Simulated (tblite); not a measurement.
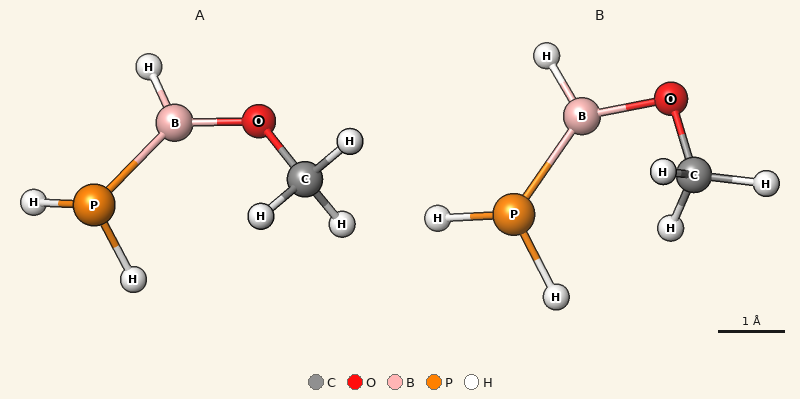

Two geometries of CH6BOP, drawn at one scale. One is the start of a relaxation, the other its converged end. A ball-and-stick model, seen at a tilt.

Theory: GFN2-xTB geometry optimisation, gas phase (tblite). 

Which of the two is the end point?

Structure A is the relaxed one. The atom that moves furthest after the best rigid fit is an H atom (1.10 Å). Largest moves by element: H 1.10 Å, O 0.45 Å, P 0.44 Å, C 0.19 Å, B 0.16 Å. Among the contacts that change: B–O 1.482 → 1.318 Å, H–P 1.456 → 1.380 Å, H–P 1.432 → 1.383 Å, C–H 1.120 → 1.092 Å. Among the angles between lasting bonds that change: C–O–B 104.3° → 126.2°, B–P–H 114.7° → 96.8°, H–P–H 105.5° → 93.2°. Groups turn about C–O by about 65°. After 88 geometry steps the energy has fallen by 1.166 eV. Cost: 0.51 s on 1 thread of Arm Neoverse N1 (shared host).
